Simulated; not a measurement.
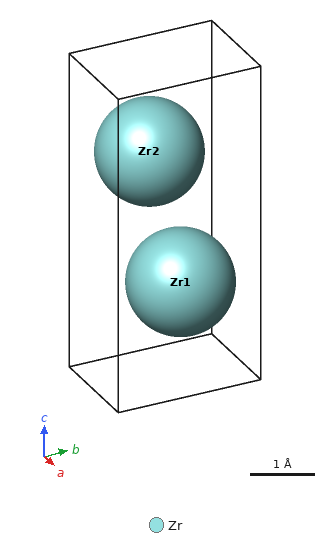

The input geometry (spheres-only view of the cell of the calculation, seen slightly off an axis; atoms are numbered from 1 in the order of the input).

# Geometry relaxation, with input and output: Zr

- system: Zr (P6₃/mmc, 2 atoms in the cell)
- method: DFT, LDA, PAW with the program's default frozen-core files, scalar-relativistic, no spin polarisation

The structure was built on a prototype by a generator; it need not be a known phase. It belongs to a series of runs on one base structure; here: bulk cell relaxed. Figures and captions count atoms from 1; the log counts them from 0 in places.

Input file
```yaml
crystal:
  lattice:
    - [3.143214307, 0.0, 0.0]
    - [-1.5716071535, 2.7221034394, 0.0]
    - [0.0, 0.0, 5.0920071773]
  atoms:
    - { symbol: Zr, position: [0.3333333333, 0.6666666667, 0.25] }
    - { symbol: Zr, position: [0.6666666667, 0.3333333333, 0.75] }
kpoints:
  mp_grid: { grid: [16, 16, 9] }
scf:
  occupations: { method: fermi_dirac, width: 0.1 }
hamiltonian:
  xc: lda
  pseudopotentials: { kind: paw }
output:
  forces: true
  stress: true
  write_density: true
  write_potential: true
  elf: true
  volumetric_format: npy
relax:
  f_tol: 0.005
  max_steps: 40
  cell: {}
```

Machine: 1 thread of Intel Xeon (Granite Rapids), 64 GiB of memory available, shared host.

Launched with:
```bash
dft run input.yaml --threads 1 --pin off --max-ram 3584MiB --backend cpu --events-out ev --progress --plain --runs-dir out
```

Output
```
Engine: dft, x86_64-unknown-linux-gnu
Pseudopotentials: kind: paw
Pseudopotential: Zr, paw, valence charge 12, recommended cutoff 420 eV (normal), Zr.paw
Functional definition: SPW92
  exchange = slater_x
  correlation = pw_c
Crystal: 2 atoms, lattice volume = 43.568 Å³
Basis set: ecut = 420 eV, 845 PW (Γ)
Bands: 16, of which v1, the nominal top of the filled ones, is band 12 counted from 1 (11 counted from 0)
Symmetry: 24 space group operations
Space group: P63/mmc (ITA 194), of the structure as read, at distance tolerance 3.5e-5 Å
k-points: 150 of 2304
Non-local potential: Zr, projectors of the file, l = 0: 3, l = 1: 2, l = 2: 2, l = 3: 2
PAW form: soft (Blöchl's): semilocal exchange-correlation on the pseudo side does not see the compensation charge
PAW frozen core: Zr, regenerated for the run's functional, and the local potential with it (the file was generated under x = pbe(κ = 0.804, μ = 0.2195149727645171), c = pbe(β = 0.06672455060314922))
PAW one-centre angular grid: Zr, 590 points (default); XC on 64 Gauss nodes
Initial density: superposition of atomic densities (neutral atoms: chi_scale 0, normalization atom), corrected by the library's trained network
Initial wavefunctions: pseudopotential atomic-orbital guess
Functional: x = slater, c = lda
SCF iter   1: F=—  HF=-8154.962019 eV  |F-HF|=—  |Δ(HF+E_count)|=         —  Δρ=5.59e-3  dr2=3.95e-3  ethr=1.77e-3  ⟨swp⟩=4.9  Hψ=10225  notcnv=0
preconditioner: auto → Kerker (q_TF=auto, 2.470 Å⁻¹)  [metal: Δε(μ)=0.032 eV  Ē_g=3.300 eV  σ=0.100 eV  W_gap=0.08  n_scr=10 (ndim 8)  ℏωp=15.9 eV  f_vac=0.000  D(μ)=2.07/eV (n_scr^D=22)]
SCF iter   2: F=—  HF=-8154.961080 eV  |F-HF|=—  |Δ(HF+E_count)|=   9.39e-4  Δρ=3.19e-3  dr2=1.39e-3  ethr=1.65e-5  ⟨swp⟩=2.1  Hψ=4700  notcnv=0
SCF iter   3: F=—  HF=-8154.961158 eV  |F-HF|=—  |Δ(HF+E_count)|=   7.81e-5  Δρ=4.04e-4  dr2=3.15e-5  ethr=5.79e-6  ⟨swp⟩=2.3  Hψ=4140  notcnv=0
SCF iter   4: F=—  HF=-8154.961149 eV  |F-HF|=—  |Δ(HF+E_count)|=   9.27e-6  Δρ=8.84e-5  dr2=2.20e-6  ethr=1.31e-7  ⟨swp⟩=2.4  Hψ=4274  notcnv=0
SCF iter   5: F=—  HF=-8154.961149 eV  |F-HF|=—  |Δ(HF+E_count)|=   2.55e-7  Δρ=2.05e-5  dr2=1.51e-7  ethr=9.18e-9  ⟨swp⟩=1.0  Hψ=2400  notcnv=0
SCF iter   6: F=-8154.961149 eV  HF=-8154.961149 eV  |F-HF|=7.02e-9  |Δ(HF+E_count)|=   1.91e-8  Δρ=6.34e-6  dr2=9.80e-9  ethr=4.17e-10  ⟨swp⟩=7.0  Hψ=13211  notcnv=0
SCF 1 converged in 6 iterations: F = -8154.961149 eV  dr2 = 9.80e-9
  greatest PAW one-centre occupation: 0.998 electrons in one spin orbital (limit 2), on the Zr atom at site 1 (counted from 0), in its partial waves of l = 0
relax step   1: F+E_penalty+E_count = -8154.96114940 eV  Δ(F+E_penalty+E_count) = +0.000e0 eV  max|allowed force component| = 7.401e-17 eV/Å  Δτ_max = 0.0000 Å  P = +0.052 GPa  Ω = 43.568 Å³  (6 SCF iters, dr2 threshold 1.00e-7 eV, accepted)
Crystal: 2 atoms, lattice volume = 43.618 Å³
Initial density: handed on by an earlier stage of this run
Initial wavefunctions: those handed on with the density
iter 1 solved again at ethr=6.25e-10 eV; its pass at ethr=3.10e-3 eV (dr2=1.50e-7 eV) is discarded
SCF iter   1: F=—  HF=-8154.961142 eV  |F-HF|=—  |Δ(HF+E_count)|=         —  Δρ=2.48e-5  dr2=1.96e-7  ethr=6.25e-10  ⟨swp⟩=3.2  Hψ=16041  notcnv=0
preconditioner: auto → Kerker (q_TF=auto, 2.470 Å⁻¹)  [metal: Δε(μ)=0.001 eV  Ē_g=3.300 eV  σ=0.100 eV  W_gap=0.00  n_scr=10 (ndim 8)  ℏωp=15.9 eV  f_vac=0.000  D(μ)=2.07/eV (n_scr^D=22)]
SCF iter   2: F=—  HF=-8154.961142 eV  |F-HF|=—  |Δ(HF+E_count)|=   1.85e-8  Δρ=1.28e-5  dr2=5.53e-8  ethr=6.25e-10  ⟨swp⟩=2.7  Hψ=4185  notcnv=0
SCF iter   3: F=-8154.961142 eV  HF=-8154.961142 eV  |F-HF|=2.95e-10  |Δ(HF+E_count)|=  2.19e-10  Δρ=1.70e-6  dr2=1.11e-9  ethr=4.57e-11  ⟨swp⟩=5.0  Hψ=14108  notcnv=0
SCF 2 converged in 3 iterations: F = -8154.961142 eV  dr2 = 1.11e-9
relax step   2: F+E_penalty+E_count = -8154.96114175 eV  Δ(F+E_penalty+E_count) = +7.656e-6 eV  max|allowed force component| = 7.401e-17 eV/Å  Δτ_max = 0.0000 Å  P = -0.069 GPa  Ω = 43.618 Å³  energy of the carried Pulay correction = -5.209e-6 eV  (3 SCF iters, dr2 threshold 1.10e-8 eV, rejected (line search))
Crystal: 2 atoms, lattice volume = 43.589 Å³
iter 1 solved again at ethr=1.05e-10 eV; its pass at ethr=3.10e-3 eV (dr2=2.52e-8 eV) is discarded
SCF iter   1: F=—  HF=-8154.961151 eV  |F-HF|=—  |Δ(HF+E_count)|=         —  Δρ=1.04e-5  dr2=3.31e-8  ethr=1.05e-10  ⟨swp⟩=3.6  Hψ=16977  notcnv=0
preconditioner: auto → Kerker (q_TF=auto, 2.470 Å⁻¹)  [metal: Δε(μ)=0.001 eV  Ē_g=3.302 eV  σ=0.100 eV  W_gap=0.00  n_scr=10 (ndim 8)  ℏωp=15.9 eV  f_vac=0.000  D(μ)=2.07/eV (n_scr^D=22)]
SCF iter   2: F=—  HF=-8154.961151 eV  |F-HF|=—  |Δ(HF+E_count)|=  3.07e-10  Δρ=5.29e-6  dr2=8.69e-9  ethr=1.05e-10  ⟨swp⟩=2.9  Hψ=4316  notcnv=0
SCF iter   3: F=—  HF=-8154.961151 eV  |F-HF|=—  |Δ(HF+E_count)|=   1.51e-9  Δρ=6.71e-7  dr2=1.74e-10  ethr=3.62e-11  ⟨swp⟩=2.0  Hψ=4186  notcnv=0
SCF iter   4: F=-8154.961151 eV  HF=-8154.961151 eV  |F-HF|=1.82e-12  |Δ(HF+E_count)|=  2.82e-11  Δρ=9.88e-8  dr2=5.02e-12  ethr=1.00e-12  ⟨swp⟩=5.0  Hψ=10535  notcnv=0
SCF 3 converged in 4 iterations: F = -8154.961151 eV  dr2 = 5.02e-12
relax step   3: F+E_penalty+E_count = -8154.96115091 eV  Δ(F+E_penalty+E_count) = -1.503e-6 eV  max|allowed force component| = 5.435e-17 eV/Å  Δτ_max = 0.0000 Å  P = -0.001 GPa  Ω = 43.589 Å³  energy of the carried Pulay correction = -2.244e-6 eV  (4 SCF iters, accepted)
Initial wavefunctions: pseudopotential atomic-orbital guess (no wavefunctions were taken with the density)
iter 1 solved again at ethr=7.44e-8 eV; its pass at ethr=3.10e-3 eV (dr2=1.78e-5 eV) is discarded
SCF iter   1: F=—  HF=-8154.961154 eV  |F-HF|=—  |Δ(HF+E_count)|=         —  Δρ=4.16e-7  dr2=1.27e-11  ethr=7.44e-8  ⟨swp⟩=3.7  Hψ=17783  notcnv=0
eigensolver tolerance schedule: the retry pair's looser diagonalisation over-reported the residual by 1404544.80 of it (diagonalisation noise at an unbounded share of the residual, at the tolerance the schedule requests for it); recorded, not acted on — ethr = c·dr2/N_el stays at c = 1.0e-1
SCF iter   2: F=—  HF=-8154.961153 eV  |F-HF|=—  |Δ(HF+E_count)|=   7.81e-7  Δρ=1.76e-7  dr2=4.40e-12  ethr=1.00e-12  ⟨swp⟩=7.9  Hψ=13950  notcnv=0
SCF iter   3: F=-8154.961153 eV  HF=-8154.961153 eV  |F-HF|=1.82e-12  |Δ(HF+E_count)|=  9.09e-13  Δρ=5.45e-8  dr2=6.53e-13  ethr=1.00e-12  ⟨swp⟩=3.0  Hψ=9034  notcnv=0
SCF 4 converged in 3 iterations: F = -8154.961153 eV  dr2 = 6.53e-13
relax step   4: F+E_penalty+E_count = -8154.96115295 eV  Δ(F+E_penalty+E_count) = -2.046e-6 eV  max|allowed force component| = 6.592e-17 eV/Å  Δτ_max = 0.0000 Å  P = -0.000 GPa  Ω = 43.589 Å³  stress off target by 2.29e-3 GPa  SCF on the basis re-selected at this cell (its energy is not comparable with the rows above)  (3 SCF iters)
```

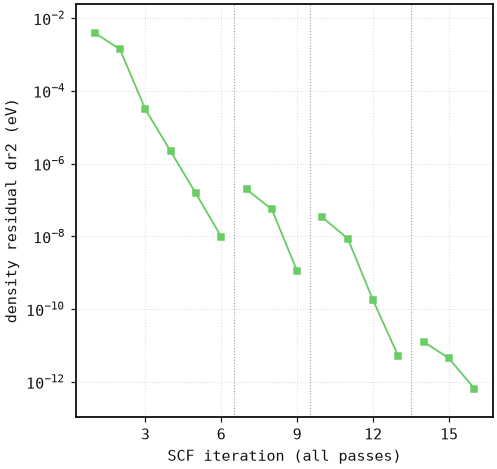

Convergence of the self-consistent field: density residual dr2 against the SCF iteration. The dotted lines part the SCF passes of the relaxation: geometry steps, rejected trials and re-solves on a re-selected basis. The passes take 6, 3, 4 and 3 iterations.

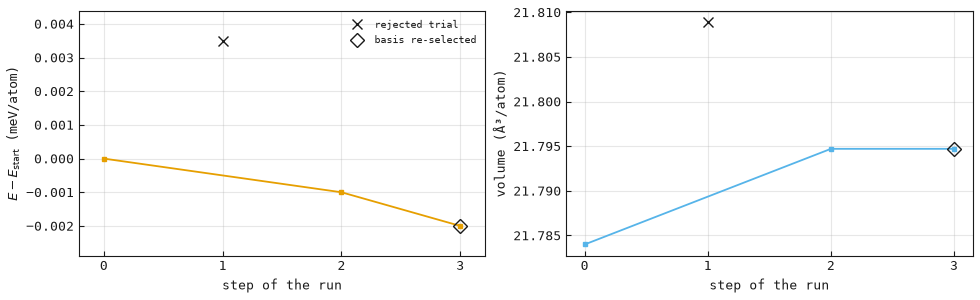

Progress of the relaxation, step by step (the first geometry is step 0 here and step 1 in the log). The energy falls by next to nothing (0.0 meV per atom) in 2 geometry steps. All forces vanish by symmetry, so only the cell relaxes. Pressure: 0.05 GPa at the start and 0.00 GPa at the end. The line search rejected the trial step at point 1 (counted from 0) and went back. The atoms keep their places relative to the cell (all moves are under 0.005 Å). The space group stays P6_3/mmc (No. 194). A last SCF at the same geometry on a re-selected plane-wave basis shifts the energy by next to nothing (0.0 meV per atom). (Atoms are counted from 1 in the order of the input.)

```
basis re-selected at this cell: Δ(F+E_penalty+E_count) = -2.046e-6 eV, ΔP = +0.000 GPa vs the last step (what re-selecting the basis moved, of the pressure what is left beyond the Pulay correction that the steps carried, after the strain that the cell walked since its last selection, with what the two solves' SCF thresholds leave and, on support functions, any second-order correction that the steps lacked; it is no measure of the basis error at this ecutwfc). This SCF's stress stands 2.29e-3 GPa from its target on what of the cell is left free (relax.cell.stress_tol is 5.00e-2 GPa) and its largest allowed force component is 6.59e-17 eV/Å (relax.f_tol is 5.00e-3 eV/Å): within both
SCF converged after 3 iterations
Free energy (F): -8154.961153 eV
Harris-Foulkes:  -8154.961153 eV  (|F-HF|=1.82e-12)
Internal energy: -8154.891131 eV  (E = F + TS)
E sigma→0 (E₀):  -8154.926142 eV
Entropy (-TS):   -0.070022 eV (-35.011 meV/atom)
Fermi energy:    14.793781 eV
--- Per-component energies (eV) ---
  E_band       = -170.689618
  E_kinetic    = 669.622115
  E_local      = -1201.541338  (includes V_loc(G=0)·N_el)
  E_nonlocal   = 170.286461
  E_hartree    = 370.563461
  E_xc         = -321.607223
  E_vxc        = -382.092112  (∫ρ·V_xc dr)
  E_paw        = -5699.006358  (= ΣΔE_a)
  E_vpaw       = -168.091711  (= ΣTr[D̂ρ^β])
  E_aug_tail   = 0.000047  (compensation charges beyond the density's cutoff)
  E_ewald      = -2143.949097
  E_core_change = 0.740802  (= ΣΔE_core)
  E_smearing   = -0.070022  (= −TS)
  E_closure    = 0.000000  (closes the sum)
  Σ components = -8154.961153   (vs F -8154.961153, Δ=0.00e0)
--- Forces (eV/Å), atoms counted from 1 ---
  atom   1  Zr     0.00000000     0.00000000     0.00000000
  atom   2  Zr    -0.00000000    -0.00000000     0.00000000
  max |Σ_I F_I| component: 0.00e0 eV/Å
--- Stress (GPa, compression-positive) ---
       -0.001878       0.000000       0.000000
        0.000000      -0.001878      -0.000000
        0.000000       0.000000       0.002292
  P = ⅓ Tr σ = -0.0005 GPa (-0.005 kbar)
--- Band table (eV; the first three rows and the last of 150) ---
  k-point 0: bands = ["-33.7416", "-33.5485", "-12.4238", "-11.3492", "-11.3492", "-11.2082", "-11.1894", "-11.1894", "9.0782", "11.6077", "15.6908", "15.7017", "15.7017", "16.2066", "16.4159", "16.4159"]
  k-point 1: bands = ["-33.7359", "-33.5544", "-12.3898", "-11.3445", "-11.3445", "-11.2480", "-11.1943", "-11.1943", "9.1878", "11.6090", "15.6099", "15.6504", "15.6504", "15.9931", "16.3380", "16.3380"]
  k-point 2: bands = ["-33.7195", "-33.5715", "-12.2910", "-11.3611", "-11.3308", "-11.3308", "-11.2083", "-11.2083", "9.5037", "11.5822", "15.3920", "15.4984", "15.5630", "15.5630", "16.1438", "16.1438"]
  k-point 149: bands = ["-33.5117", "-33.5091", "-12.1591", "-12.1541", "-11.9101", "-11.8481", "-11.4204", "-11.4080", "13.0604", "13.1226", "13.6286", "13.6911", "14.8527", "14.9237", "16.7427", "17.1116"]
--- Relaxed structure (3 steps of the walk, 2 accepted, 1 SCFs on fresh bases) ---
  F+E_penalty+E_count = -8154.96115295 eV   max|allowed force component| = 6.592e-17 eV/Å   (the final SCF, on the basis selected at the relaxed cell)
  cell:  # Å, volume = 43.5894 Å³
    - [3.143581586450165, 0.0, -2.1764075426763202e-20]
    - [-1.5717907932250825, 2.7224215127348304, 1.0882037713381204e-20]
    - [-3.525780219108395e-20, -7.432056747130324e-34, 5.0933176288878]
  atoms:
    - { symbol: Zr, position: [0.3333333333333333, 0.6666666666666666, 0.24999999999999997] }
    - { symbol: Zr, position: [0.6666666666666666, 0.3333333333333333, 0.75] }
```

File rho_z.tsv
```
# z_ang	rho[e/angstrom^3]
# format = dft-planar-average/11
# lattice	3.143581586	0.000000000	-0.000000000
# lattice	-1.571790793	2.722421513	0.000000000
# lattice	-0.000000000	-0.000000000	5.093317629
# sites	2
# site	40	-0.000000000	1.814947675	1.273329407
# site	40	1.571790793	0.907473838	3.819988222
0.000000	1.844762e-1
0.141481	1.924212e-1
0.282962	2.213666e-1
0.424443	2.868554e-1
0.565924	4.058249e-1
0.707405	5.765239e-1
0.848886	7.635000e-1
0.990367	9.129127e-1
1.131848	9.947371e-1
1.273329	1.017907e0
1.414810	9.947371e-1
1.556291	9.129127e-1
1.697773	7.635000e-1
1.839254	5.765239e-1
1.980735	4.058249e-1
2.122216	2.868554e-1
2.263697	2.213666e-1
2.405178	1.924212e-1
2.546659	1.844762e-1
2.688140	1.924212e-1
2.829621	2.213666e-1
2.971102	2.868554e-1
3.112583	4.058249e-1
3.254064	5.765239e-1
3.395545	7.635000e-1
3.537026	9.129127e-1
3.678507	9.947371e-1
3.819988	1.017907e0
3.961469	9.947371e-1
4.102950	9.129127e-1
4.244431	7.635000e-1
4.385912	5.765239e-1
4.527393	4.058249e-1
4.668874	2.868554e-1
4.810356	2.213666e-1
4.951837	1.924212e-1
```

File v_z.tsv
```
# z_ang	v_es[eV]	v_tot[eV]
# format = dft-planar-average/11
# xc	lda
# density_cutoff_ev	1680
# datasets	Zr=:simpson_from_first_knot:soft:shift=-1684182
# lattice	3.143581586	0.000000000	-0.000000000
# lattice	-1.571790793	2.722421513	0.000000000
# lattice	-0.000000000	-0.000000000	5.093317629
# sites	2
# site	40	-0.000000000	1.814947675	1.273329407
# site	40	1.571790793	0.907473838	3.819988222
0.000000	1.440360e1	4.971698e0
0.141481	1.406440e1	4.532703e0
0.282962	1.301678e1	3.172978e0
0.424443	1.115405e1	7.730861e-1
0.565924	8.354852e0	-2.754387e0
0.707405	4.900186e0	-7.039178e0
0.848886	1.415972e0	-1.132737e1
0.990367	-1.501982e0	-1.488845e1
1.131848	-3.425627e0	-1.720581e1
1.273329	-4.098837e0	-1.800691e1
1.414810	-3.425627e0	-1.720581e1
1.556291	-1.501982e0	-1.488845e1
1.697773	1.415972e0	-1.132737e1
1.839254	4.900186e0	-7.039178e0
1.980735	8.354852e0	-2.754387e0
2.122216	1.115405e1	7.730861e-1
2.263697	1.301678e1	3.172978e0
2.405178	1.406440e1	4.532703e0
2.546659	1.440360e1	4.971698e0
2.688140	1.406440e1	4.532703e0
2.829621	1.301678e1	3.172978e0
2.971102	1.115405e1	7.730861e-1
3.112583	8.354852e0	-2.754387e0
3.254064	4.900186e0	-7.039178e0
3.395545	1.415972e0	-1.132737e1
3.537026	-1.501982e0	-1.488845e1
3.678507	-3.425627e0	-1.720581e1
3.819988	-4.098837e0	-1.800691e1
3.961469	-3.425627e0	-1.720581e1
4.102950	-1.501982e0	-1.488845e1
4.244431	1.415972e0	-1.132737e1
4.385912	4.900186e0	-7.039178e0
4.527393	8.354852e0	-2.754387e0
4.668874	1.115405e1	7.730861e-1
4.810356	1.301678e1	3.172978e0
4.951837	1.406440e1	4.532703e0
```

Trajectory as extended XYZ (Å, eV, eV/Å), 4 frames, from step=1 to step=4
```
2
Lattice="3.1432 0.0000 0.0000 -1.5716 2.7221 0.0000 0.0000 0.0000 5.0920" Properties=species:S:1:pos:R:3:forces:R:3 step=1 energy=-8154.96115 pressure_GPa=0.05
Zr    0.0000    1.8147    1.2730    0.0000   0.0000   0.0000
Zr    1.5716    0.9074    3.8190    0.0000   0.0000   0.0000
2
Lattice="3.1442 0.0000 0.0000 -1.5721 2.7229 0.0000 0.0000 0.0000 5.0947" Properties=species:S:1:pos:R:3:forces:R:3 step=2 energy=-8154.96114 pressure_GPa=-0.07 accepted=F
Zr    0.0000    1.8153    1.2737    0.0000   0.0000   0.0000
Zr    1.5721    0.9076    3.8210    0.0000   0.0000   0.0000
2
Lattice="3.1436 0.0000 0.0000 -1.5718 2.7224 0.0000 0.0000 0.0000 5.0933" Properties=species:S:1:pos:R:3:forces:R:3 step=3 energy=-8154.96115 pressure_GPa=-0.00
Zr    0.0000    1.8149    1.2733    0.0000   0.0000   0.0000
Zr    1.5718    0.9075    3.8200    0.0000   0.0000   0.0000
2
Lattice="3.1436 0.0000 0.0000 -1.5718 2.7224 0.0000 0.0000 0.0000 5.0933" Properties=species:S:1:pos:R:3:forces:R:3 step=4 energy=-8154.96115 pressure_GPa=-0.00
Zr    0.0000    1.8149    1.2733    0.0000   0.0000   0.0000
Zr    1.5718    0.9075    3.8200    0.0000   0.0000   0.0000
```

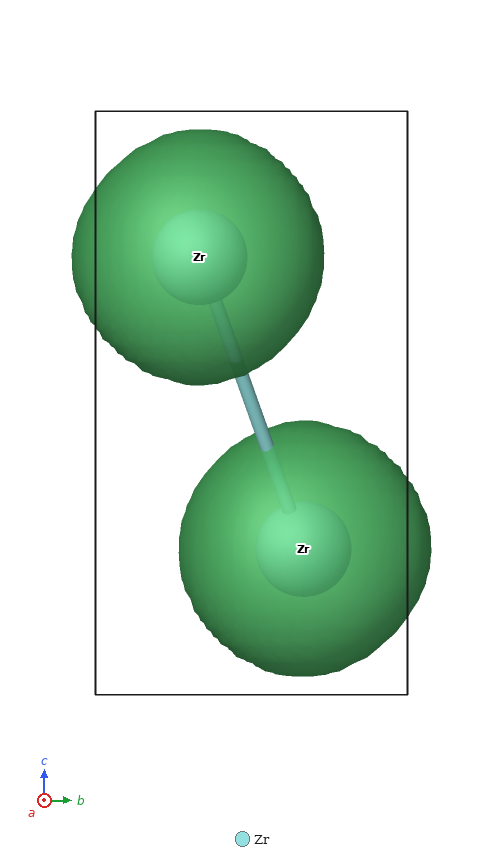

Isosurface of the valence electron density at 0.4 e/Å³ (green), seen along the a axis. Sticks mark near contacts. The outline is the cell set on symmetry axes. At this value the density breaks into separate islands; it holds about 70 % of the electrons treated as valence (semicore included). It is pinched off along the Zr–Zr (3.13 Å) contacts. On the grid the lowest density along these lines, outside the cores, is 0.18 e/Å³ (Zr–Zr, 3.13 Å). Core electrons are frozen (PAW), so the fields are smoothed inside the atomic spheres.

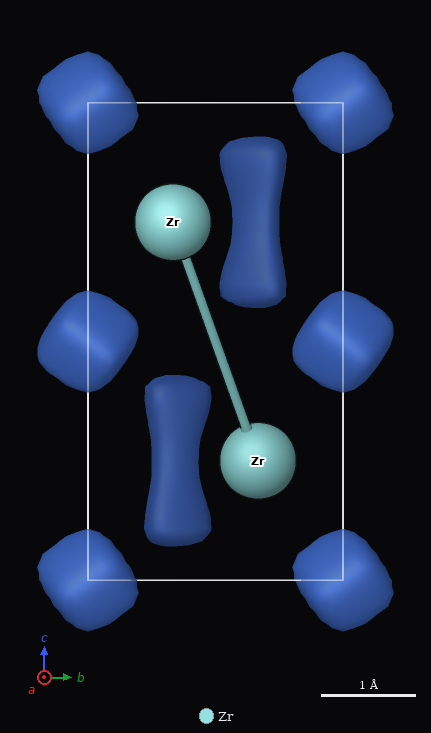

Isosurface of the ELF at 0.55 (blue), seen along the a axis. Core shells and regions of very low density are left out. Sticks mark near contacts. The outline is the cell set on symmetry axes. Values along the shortest contacts: Zr–Zr (3.13 Å): the ELF is about 0.20 at the midpoint; no localised pair between them.

Summary

- outcome: converged
- space group (tolerance 0.01 Å): P6₃/mmc (194)
- electrons treated: 24
- free energy: −8154.9612 eV
- Fermi energy: 14.794 eV
- pressure: 0.00 GPa
- final volume: 43.59 Å³
- largest force (length of the vector) at the end: under 0.001 eV/Å
- final cell: a = 3.144 Å, b = 3.144 Å, c = 5.093 Å, α = 90.00°, β = 90.00°, γ = 120.00°
- wall time: 9.7 s
- peak memory: 0.42 GiB
